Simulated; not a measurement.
**BSiN₂H₉O: nudged elastic band (part 1 of 2)**

- system: BSiN₂H₉O
- method: RKS r2SCAN-D4/6-31G*

The run did not end well. One setting was made poor on purpose. It belongs to a series of runs on one base structure; here: band between the two ends.

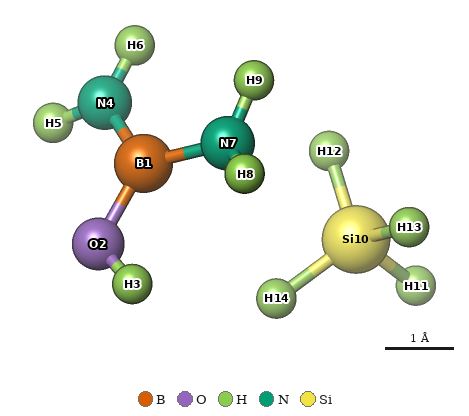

*The structure as given in the input (ball-and-stick view, seen at an oblique angle; atoms are numbered from 1 in the order of the input).*

Bond lengths as drawn: B–N 1.42 to 1.44 Å, B–O 1.39 Å, H–N 1.01 Å, H–O 0.97 Å and H–Si 1.49 to 1.50 Å.

Input:
```yaml
crystal:
  periodic: [false, false, false]
  atoms:
    - { symbol: B, position_ang: [0.060774, -0.52984, -0.176365] }
    - { symbol: O, position_ang: [0.022402, -1.33716, 0.949222] }
    - { symbol: H, position_ang: [-0.75664, -1.158631, 1.490195] }
    - { symbol: "N", position_ang: [1.230009, -0.5981, -0.979202] }
    - { symbol: H, position_ang: [2.045324, -1.088597, -0.643737] }
    - { symbol: H, position_ang: [1.413571, 0.008984, -1.761996] }
    - { symbol: "N", position_ang: [-1.018501, 0.370743, -0.498491] }
    - { symbol: H, position_ang: [-1.954149, 0.21014, -0.148737] }
    - { symbol: H, position_ang: [-1.040601, 0.83144, -1.399049] }
    - { symbol: Si, position_ang: [-0.084299, 2.78628, 1.248515] }
    - { symbol: H, position_ang: [0.389952, 3.929447, 2.08758] }
    - { symbol: H, position_ang: [0.726211, 2.771247, 0.002197] }
    - { symbol: H, position_ang: [-1.523263, 3.020816, 0.9479] }
    - { symbol: H, position_ang: [0.10151, 1.537932, 2.034667] }
basis:
  gaussian: { orbitals: "6-31G*" }
hamiltonian:
  xc: r2scan
  dispersion: d4
neb:
  order_check: false
  images: 3
  f_tol: 0.05
  max_iterations: 60
  climbing: true
  final_atoms:
    - { symbol: B, position_ang: [0.16712582, 0.65996788, -0.48950134] }
    - { symbol: O, position_ang: [-0.46091987, -0.37453767, 2.32524213] }
    - { symbol: H, position_ang: [-0.8062639, -0.45197345, 1.41538783] }
    - { symbol: "N", position_ang: [1.34823874, 0.03257496, -0.93942429] }
    - { symbol: H, position_ang: [1.36982624, -0.89370708, -1.34882189] }
    - { symbol: H, position_ang: [2.26646179, 0.37833039, -0.70483569] }
    - { symbol: "N", position_ang: [-1.10559578, 0.01464302, -0.64104711] }
    - { symbol: H, position_ang: [-1.21913005, -0.81841635, -1.20902184] }
    - { symbol: H, position_ang: [-1.96811691, 0.5341421, -0.55390751] }
    - { symbol: Si, position_ang: [0.24204017, 2.45125303, 0.45512529] }
    - { symbol: H, position_ang: [1.43839082, 2.58446839, 1.33748621] }
    - { symbol: H, position_ang: [0.27847975, 3.61099875, -0.4915447] }
    - { symbol: H, position_ang: [-0.97247263, 2.66034563, 1.30726347] }
    - { symbol: H, position_ang: [-0.96576419, 0.36661138, 2.69029843] }
  initial_path:
    images:
      - { positions_ang: [[0.060774, -0.52984, -0.176365], [0.022402, -1.33716, 0.949222], [-0.75664, -1.158631, 1.490195], [1.230009, -0.5981, -0.979202], [2.045324, -1.088597, -0.643737], [1.413571, 0.008984, -1.761996], [-1.018501, 0.370743, -0.498491], [-1.954149, 0.21014, -0.148737], [-1.040601, 0.83144, -1.399049], [-0.084299, 2.78628, 1.248515], [0.389952, 3.929447, 2.08758], [0.726211, 2.771247, 0.002197], [-1.523263, 3.020816, 0.9479], [0.10151, 1.537932, 2.034667]] }
      - { positions_ang: [[0.01914569, -0.26484017, -0.08927069], [0.00584424, -0.670947, 1.35349973], [-0.84096014, -0.71039527, 1.79524068], [1.27205696, -0.31619789, -0.88271625], [1.89955459, -1.02623691, -0.84364954], [1.60104453, 0.44035255, -1.41354351], [-1.193968, 0.20483393, -0.63328631], [-2.00692103, -0.27452931, -0.4079097], [-1.32047978, 0.84749993, -1.39595497], [0.02846611, 2.45685799, 0.98033874], [0.55866892, 3.03916066, 2.06835877], [0.85827451, 2.82803488, -0.10031829], [-1.35535354, 2.87596619, 0.85106347], [0.08692695, 1.32514143, 1.87084689]] }
      - { positions_ang: [[-0.02248263, 0.00015966, -0.00217639], [-0.01071353, -0.004734, 1.75777746], [-0.92528029, -0.26215954, 2.10028637], [1.31410492, -0.03429578, -0.78623049], [1.75378519, -0.96387683, -1.04356207], [1.78851805, 0.8717211, -1.06509103], [-1.369435, 0.03892487, -0.76808163], [-2.05969306, -0.75919863, -0.66708241], [-1.60035856, 0.86355985, -1.39286094], [0.14123123, 2.12743597, 0.71216247], [0.72738583, 2.14887432, 2.04913753], [0.99033803, 2.88482275, -0.20283358], [-1.18744409, 2.73111639, 0.75422694], [0.07234391, 1.11235085, 1.70702677]] }
      - { positions_ang: [[0.0723216, 0.33006377, -0.24583886], [-0.2358167, -0.18963584, 2.0415098], [-0.8657721, -0.3570665, 1.7578371], [1.33117183, -0.00086041, -0.86282739], [1.56180572, -0.92879195, -1.19619198], [2.02748992, 0.62502575, -0.88496336], [-1.23751539, 0.02678395, -0.70456437], [-1.63941155, -0.78880749, -0.93805212], [-1.78423774, 0.69885097, -0.97338422], [0.1916357, 2.2893445, 0.58364388], [1.08288833, 2.36667136, 1.69331187], [0.63440889, 3.24791075, -0.34718914], [-1.07995836, 2.69573101, 1.0307452], [-0.44671014, 0.73948112, 2.1986626]] }
      - { positions_ang: [[0.16712582, 0.65996788, -0.48950134], [-0.46091987, -0.37453767, 2.32524213], [-0.8062639, -0.45197345, 1.41538783], [1.34823874, 0.03257496, -0.93942429], [1.36982624, -0.89370708, -1.34882189], [2.26646179, 0.37833039, -0.70483569], [-1.10559578, 0.01464302, -0.64104711], [-1.21913005, -0.81841635, -1.20902184], [-1.96811691, 0.5341421, -0.55390751], [0.24204017, 2.45125303, 0.45512529], [1.43839082, 2.58446839, 1.33748621], [0.27847975, 3.61099875, -0.4915447], [-0.97247263, 2.66034563, 1.30726347], [-0.96576419, 0.36661138, 2.69029843]] }
```

Hardware: 4 threads of INTEL XEON PLATINUM @ 2.10GHz (Emerald Rapids), 24 GiB of memory available, shared host.

Command:
```bash
dft run input.yaml --threads 4 --pin off --max-ram 5120MiB --backend cpu --events-out ev --progress --plain --runs-dir out
```

What the program printed:
```
Engine: dft, x86_64-unknown-linux-gnu
Functional definition: r2SCAN
  parameter k0 = 0.174
  parameter k1 = 0.065
  parameter a1 = 4.9479
  exchange = r2scan_x(k0 = k0, k1 = k1, a1 = a1)
  correlation = r2scan_c
1254 factors; their error is unknown
mean field evaluation 1: about -13713.7722 eV, gradient 8.0e1 eV
mean field evaluation 2: about -13700.1170 eV, gradient 1.1e2 eV
mean field evaluation 4: about -13725.7724 eV, gradient 3.1e0 eV
mean field evaluation 8: about -13725.7943 eV, gradient 6.4e-2 eV
mean field evaluation 16: about -13725.7177 eV, gradient 3.3e-5 eV
mean field -13725.71772809 eV, -504.4108228817 hartree, gradient 3.3e-5 eV, S^2 0.000000; 0 other end points of the search recorded, 0 dependent functions left out
the calculation of the forces begins
reference -13725.71773832 eV, -504.4108232576 hartree; 25, 25 occupied and 72, 72 virtual orbitals, 1254 factors
1254 factors; their error is unknown
mean field evaluation 32: about -13724.4961 eV, gradient 2.2e-4 eV
mean field -13724.49607503 eV, -504.3659279600 hartree, gradient 1.4e-5 eV, S^2 0.000000; 0 other end points of the search recorded, 0 dependent functions left out
[... from here on the field's lines of each further geometry are left out, up to the last ...]
NEB iter   1: max|band force component| = 3.116e1 eV/Å  barrier→ = 7.3387 eV  barrier← = 6.1193 eV  Δτ_max = 0.2000 Å  (141 SCF iters)
NEB iter   2: max|band force component| = 2.791e0 eV/Å  barrier→ = 4.5064 eV  barrier← = 3.2870 eV  Δτ_max = 0.2000 Å  (98 SCF iters)
NEB iter   3: max|band force component| = 2.496e0 eV/Å  barrier→ = 3.8038 eV  barrier← = 2.5843 eV  Δτ_max = 0.2000 Å  (91 SCF iters)
NEB iter   4: max|band force component| = 2.197e0 eV/Å  barrier→ = 3.2230 eV  barrier← = 2.0036 eV  Δτ_max = 0.2000 Å  (98 SCF iters)
NEB iter   5: max|band force component| = 9.677e0 eV/Å  barrier→ = 2.9319 eV  barrier← = 1.7125 eV  Δτ_max = 0.1005 Å  (91 SCF iters)
NEB iter   6: max|band force component| = 1.304e0 eV/Å  barrier→ = 2.7823 eV  barrier← = 1.5629 eV  Δτ_max = 0.1998 Å  (87 SCF iters)
NEB iter   7: max|band force component| = 1.187e0 eV/Å  barrier→ = 2.7094 eV  barrier← = 1.4899 eV  Δτ_max = 0.1894 Å  (92 SCF iters)
NEB iter   8: max|band force component| = 6.726e-1 eV/Å  barrier→ = 2.6613 eV  barrier← = 1.4419 eV  Δτ_max = 0.2000 Å  (84 SCF iters)
NEB iter   9: max|band force component| = 5.142e-1 eV/Å  barrier→ = 2.4737 eV  barrier← = 1.2543 eV  Δτ_max = 0.2000 Å  (84 SCF iters)
NEB iter  10: max|band force component| = 5.205e-1 eV/Å  barrier→ = 2.4621 eV  barrier← = 1.2426 eV  Δτ_max = 0.1005 Å  (84 SCF iters)
NEB iter  11: max|band force component| = 4.485e-1 eV/Å  barrier→ = 2.5004 eV  barrier← = 1.2810 eV  CI = image 2  Δτ_max = 0.1005 Å  (86 SCF iters)
NEB iter  12: max|band force component| = 9.437e-1 eV/Å  barrier→ = 2.5855 eV  barrier← = 1.3660 eV  CI = image 2  Δτ_max = 0.0502 Å  (85 SCF iters)
NEB iter  13: max|band force component| = 6.720e-1 eV/Å  barrier→ = 2.6093 eV  barrier← = 1.3899 eV  CI = image 2  Δτ_max = 0.0998 Å  (86 SCF iters)
NEB iter  14: max|band force component| = 7.308e-1 eV/Å  barrier→ = 2.6537 eV  barrier← = 1.4342 eV  CI = image 2  Δτ_max = 0.1986 Å  (86 SCF iters)
NEB iter  15: max|band force component| = 7.056e-1 eV/Å  barrier→ = 2.7094 eV  barrier← = 1.4899 eV  CI = image 2  Δτ_max = 0.1984 Å  (85 SCF iters)
NEB iter  16: max|band force component| = 6.117e-1 eV/Å  barrier→ = 2.7294 eV  barrier← = 1.5099 eV  CI = image 2  Δτ_max = 0.1990 Å  (84 SCF iters)
NEB iter  17: max|band force component| = 5.774e-1 eV/Å  barrier→ = 2.7178 eV  barrier← = 1.4983 eV  CI = image 2  Δτ_max = 0.1980 Å  (84 SCF iters)
NEB iter  18: max|band force component| = 9.690e-1 eV/Å  barrier→ = 2.7488 eV  barrier← = 1.5294 eV  CI = image 2  Δτ_max = 0.1008 Å  (84 SCF iters)
NEB iter  19: max|band force component| = 8.757e-1 eV/Å  barrier→ = 2.7319 eV  barrier← = 1.5125 eV  CI = image 2  Δτ_max = 0.1980 Å  (85 SCF iters)
NEB iter  20: max|band force component| = 9.750e-1 eV/Å  barrier→ = 2.6906 eV  barrier← = 1.4711 eV  CI = image 2  Δτ_max = 0.1986 Å  (83 SCF iters)
NEB iter  21: max|band force component| = 1.040e0 eV/Å  barrier→ = 2.6164 eV  barrier← = 1.3969 eV  CI = image 2  Δτ_max = 0.1985 Å  (86 SCF iters)
NEB iter  22: max|band force component| = 1.093e0 eV/Å  barrier→ = 2.5330 eV  barrier← = 1.3136 eV  CI = image 2  Δτ_max = 0.1977 Å  (85 SCF iters)
NEB iter  23: max|band force component| = 1.143e0 eV/Å  barrier→ = 2.4257 eV  barrier← = 1.2062 eV  CI = image 2  Δτ_max = 0.1986 Å  (85 SCF iters)
NEB iter  24: max|band force component| = 1.235e0 eV/Å  barrier→ = 2.2821 eV  barrier← = 1.0627 eV  CI = image 2  Δτ_max = 0.1961 Å  (85 SCF iters)
NEB iter  25: max|band force component| = 1.609e0 eV/Å  barrier→ = 2.2327 eV  barrier← = 1.0132 eV  CI = image 2  Δτ_max = 0.0998 Å  (87 SCF iters)
NEB iter  26: max|band force component| = 1.836e0 eV/Å  barrier→ = 2.2343 eV  barrier← = 1.0149 eV  CI = image 2  Δτ_max = 0.1945 Å  (83 SCF iters)
NEB iter  27: max|band force component| = 2.256e0 eV/Å  barrier→ = 2.3931 eV  barrier← = 1.1736 eV  CI = image 2  Δτ_max = 0.1348 Å  (85 SCF iters)
NEB iter  28: max|band force component| = 2.652e0 eV/Å  barrier→ = 2.3740 eV  barrier← = 1.1546 eV  CI = image 2  Δτ_max = 0.1588 Å  (84 SCF iters)
NEB iter  29: max|band force component| = 2.869e0 eV/Å  barrier→ = 2.3414 eV  barrier← = 1.1220 eV  CI = image 2  Δτ_max = 0.1985 Å  (83 SCF iters)
NEB iter  30: max|band force component| = 3.477e0 eV/Å  barrier→ = 2.5286 eV  barrier← = 1.3091 eV  CI = image 2  Δτ_max = 0.1999 Å  (83 SCF iters)
NEB iter  31: max|band force component| = 4.570e0 eV/Å  barrier→ = 2.6829 eV  barrier← = 1.4635 eV  CI = image 2  Δτ_max = 0.1945 Å  (86 SCF iters)
NEB iter  32: max|band force component| = 4.483e0 eV/Å  barrier→ = 2.7877 eV  barrier← = 1.5683 eV  CI = image 2  Δτ_max = 0.1988 Å  (86 SCF iters)
NEB iter  33: max|band force component| = 4.884e0 eV/Å  barrier→ = 2.7400 eV  barrier← = 1.5206 eV  CI = image 2  Δτ_max = 0.1961 Å  (86 SCF iters)
NEB iter  34: max|band force component| = 5.007e0 eV/Å  barrier→ = 2.9135 eV  barrier← = 1.6941 eV  CI = image 2  Δτ_max = 0.1992 Å  (85 SCF iters)
NEB iter  35: max|band force component| = 5.333e0 eV/Å  barrier→ = 2.8813 eV  barrier← = 1.6619 eV  CI = image 2  Δτ_max = 0.1965 Å  (87 SCF iters)
NEB iter  36: max|band force component| = 5.181e0 eV/Å  barrier→ = 2.9991 eV  barrier← = 1.7797 eV  CI = image 2  Δτ_max = 0.1986 Å  (86 SCF iters)
NEB iter  37: max|band force component| = 5.452e0 eV/Å  barrier→ = 2.9898 eV  barrier← = 1.7704 eV  CI = image 2  Δτ_max = 0.1963 Å  (87 SCF iters)
NEB iter  38: max|band force component| = 5.323e0 eV/Å  barrier→ = 3.0927 eV  barrier← = 1.8733 eV  CI = image 2  Δτ_max = 0.1987 Å  (87 SCF iters)
NEB iter  39: max|band force component| = 5.466e0 eV/Å  barrier→ = 3.0367 eV  barrier← = 1.8172 eV  CI = image 2  Δτ_max = 0.1953 Å  (86 SCF iters)
NEB iter  40: max|band force component| = 5.281e0 eV/Å  barrier→ = 3.0918 eV  barrier← = 1.8724 eV  CI = image 2  Δτ_max = 0.1992 Å  (86 SCF iters)
NEB iter  41: max|band force component| = 5.433e0 eV/Å  barrier→ = 3.0461 eV  barrier← = 1.8267 eV  CI = image 2  Δτ_max = 0.1946 Å  (87 SCF iters)
NEB iter  42: max|band force component| = 5.217e0 eV/Å  barrier→ = 3.0703 eV  barrier← = 1.8508 eV  CI = image 2  Δτ_max = 0.1992 Å  (86 SCF iters)
NEB iter  43: max|band force component| = 5.340e0 eV/Å  barrier→ = 3.0552 eV  barrier← = 1.8358 eV  CI = image 2  Δτ_max = 0.1945 Å  (86 SCF iters)
NEB iter  44: max|band force component| = 5.141e0 eV/Å  barrier→ = 3.0534 eV  barrier← = 1.8339 eV  CI = image 2  Δτ_max = 0.1991 Å  (86 SCF iters)
NEB iter  45: max|band force component| = 5.323e0 eV/Å  barrier→ = 3.0721 eV  barrier← = 1.8526 eV  CI = image 2  Δτ_max = 0.1943 Å  (79 SCF iters)
NEB iter  46: max|band force component| = 5.093e0 eV/Å  barrier→ = 3.0382 eV  barrier← = 1.8188 eV  CI = image 2  Δτ_max = 0.1991 Å  (86 SCF iters)
NEB iter  47: max|band force component| = 5.181e0 eV/Å  barrier→ = 2.9621 eV  barrier← = 1.7427 eV  CI = image 2  Δτ_max = 0.1947 Å  (80 SCF iters)
NEB iter  48: max|band force component| = 5.010e0 eV/Å  barrier→ = 2.9415 eV  barrier← = 1.7221 eV  CI = image 2  Δτ_max = 0.1981 Å  (86 SCF iters)
NEB iter  49: max|band force component| = 5.710e0 eV/Å  barrier→ = 3.3817 eV  barrier← = 2.1623 eV  CI = image 2  Δτ_max = 0.1945 Å  (81 SCF iters)
NEB iter  50: max|band force component| = 5.391e0 eV/Å  barrier→ = 3.4389 eV  barrier← = 2.2195 eV  CI = image 2  Δτ_max = 0.1971 Å  (79 SCF iters)
NEB iter  51: max|band force component| = 5.156e0 eV/Å  barrier→ = 2.9876 eV  barrier← = 1.7682 eV  CI = image 2  Δτ_max = 0.1946 Å  (81 SCF iters)
NEB iter  52: max|band force component| = 4.955e0 eV/Å  barrier→ = 3.0205 eV  barrier← = 1.8011 eV  CI = image 2  Δτ_max = 0.1986 Å  (88 SCF iters)
NEB iter  53: max|band force component| = 5.245e0 eV/Å  barrier→ = 3.0495 eV  barrier← = 1.8301 eV  CI = image 2  Δτ_max = 0.1943 Å  (86 SCF iters)
NEB iter  54: max|band force component| = 5.007e0 eV/Å  barrier→ = 3.0398 eV  barrier← = 1.8204 eV  CI = image 2  Δτ_max = 0.1990 Å  (86 SCF iters)
NEB iter  55: max|band force component| = 5.214e0 eV/Å  barrier→ = 3.0295 eV  barrier← = 1.8101 eV  CI = image 2  Δτ_max = 0.1939 Å  (88 SCF iters)
NEB iter  56: max|band force component| = 4.958e0 eV/Å  barrier→ = 2.9971 eV  barrier← = 1.7777 eV  CI = image 2  Δτ_max = 0.1991 Å  (88 SCF iters)
NEB iter  57: max|band force component| = 5.134e0 eV/Å  barrier→ = 2.9810 eV  barrier← = 1.7616 eV  CI = image 2  Δτ_max = 0.1940 Å  (87 SCF iters)
NEB iter  58: max|band force component| = 4.914e0 eV/Å  barrier→ = 2.9624 eV  barrier← = 1.7430 eV  CI = image 2  Δτ_max = 0.1991 Å  (80 SCF iters)
NEB iter  59: max|band force component| = 5.140e0 eV/Å  barrier→ = 2.9817 eV  barrier← = 1.7623 eV  CI = image 2  Δτ_max = 0.1940 Å  (79 SCF iters)
the calculation of the forces begins
reference -13722.77922639 eV, -504.3028349362 hartree; 25, 25 occupied and 72, 72 virtual orbitals, 1254 factors
these checks for a lower state are left out or cut short: starts, cluster_reference, orbital_swaps, neighbouring_geometries, increment
1254 factors; their error is unknown
mean field -13724.47922126 eV, -504.3653085953 hartree, gradient 1.3e-5 eV, S^2 0.000000; 0 other end points of the search recorded, 0 dependent functions left out
the calculation of the forces begins
reference -13724.47923091 eV, -504.3653089498 hartree; 25, 25 occupied and 72, 72 virtual orbitals, 1254 factors
NEB iter  60: max|band force component| = 4.876e0 eV/Å  barrier→ = 2.9361 eV  barrier← = 1.7167 eV  CI = image 2  Δτ_max = 0.1991 Å  (81 SCF iters)
```

Run time: the r2SCAN-D4/6-31G* path search behind this (14 atoms in its input) lasted 3.5 min of wall time on 4 threads of Intel Xeon Platinum 8581C (Emerald Rapids). The machine was shared with other jobs. The program was a development build.
